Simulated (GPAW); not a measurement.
## 1T-SrClBr monolayer: dipole along the normal against field, fitted and tested on a withheld row

System: 1T-SrClBr monolayer, 1 Br, 1 Sr and 1 Cl in the cell. Cell as run: a = 4.517, b = 4.517, c = 16.985 Å, angles 90.0, 90.0, 120.0°, 3 atoms. From the study “1T-SrClBr monolayer in an electric field”.

Method: GPAW, PAW setups; layer in a repeated cell with vacuum, relaxation of atoms and in-plane cell; induced dipole against applied field (GPAW 26.7.0). Settings shared by all rows: cutoff 400 eV. The levels nearest the Fermi level on the mesh lie 5.30 eV apart, so the slab is gapped there: the smearing puts the Fermi level inside the gap, and from either face the ionisation energy is the work function plus 2.5 eV. Both are Kohn-Sham levels on the mesh, and semilocal gaps are too small, so the affinity tends to come out too large and the ionisation energy too small. The relaxation of atoms and cell ran in a fully periodic cell without the dipole layer, so the atoms of this polar layer felt a small spurious field. The layer's cell and atoms come from the relaxation; spin-orbit coupling and temperature are left out.

Computed values, one withheld:

| field (V/Å) | dipole along the normal (e·Å) |
| --- | --- |
| -0.2 | -0.0314 |
| -0.1 | 0.0053 |
| -0.05 | 0.0237 |
| 0 | 0.0420 |
| 0.05 | 0.0604 |
| 0.1 | 0.0788 |
| 0.2 | ? |
| 0.3 | 0.1522 |

Q: Choose a law, fit it, and give the withheld dipole along the normal (field = 0.2 V/Å).

**Law.** In a weak field the induced dipole is proportional to the field, so the points should lie on a straight line whose intercept is the permanent dipole. In symbols, p = c0 + c1 F, with dipole along the normal in e·Å.

**Fit.** Least squares on 7 rows: the means are 0.0142857 for F and 0.0472857 for the value; the sums about the means are Sxx = 0.153571 and Sxy = 0.0563964. So c1 = Sxy/Sxx = 0.367233 and c0 = 0.0472857 − c1 × 0.0142857 = 0.04204.

| field (V/Å) | computed | fit | computed − fit |
| --- | --- | --- | --- |
| -0.2 | -0.0314 | -0.03141 | 0.00001 |
| -0.1 | 0.0053 | 0.00532 | -0.00002 |
| -0.05 | 0.0237 | 0.02368 | 0.00002 |
| 0 | 0.0420 | 0.04204 | -0.00004 |
| 0.05 | 0.0604 | 0.06040 | 0.00000 |
| 0.1 | 0.0788 | 0.07876 | 0.00004 |
| 0.3 | 0.1522 | 0.15221 | -0.00001 |

The slope, 0.367 e Å²/V, is the response of the cell; times 14.40 eV Å it is a polarisability volume α of 5.29 Å³. Over the cell's area of 17.67 Å², 4πα/A = 3.76 Å, which in a slab model is d (1 − 1/ε).

**Prediction.** At field = 0.2 V/Å the law predicts 0.11549 e·Å. The computed value is 0.1155 e·Å, within one unit of its last digit of the prediction. The row lies between fitted rows, so this is an interpolation. The miss is of the size of the rounding of the printed values.

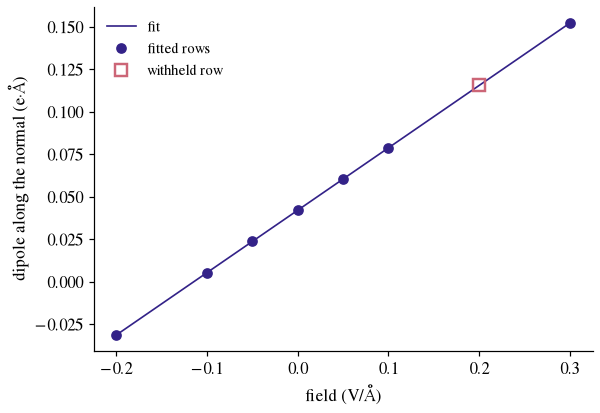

The rows, the fitted law and the withheld row.

Wall times in the study that this comes from, which may hold more runs than are used here (GPAW, whole script, PBE, SrBrCl, 3 atoms, k-mesh 9×9, cutoff 400 eV): 8 runs, 33 to 93 s each, on 1 thread of Intel Xeon Platinum 8259CL at 2.50GHz (Skylake/Cascade Lake), shared host.

[Hosts, paths, dates, database ids (printed as entryN), source tags and the programs' standing remarks are cut or masked in the printed files.]
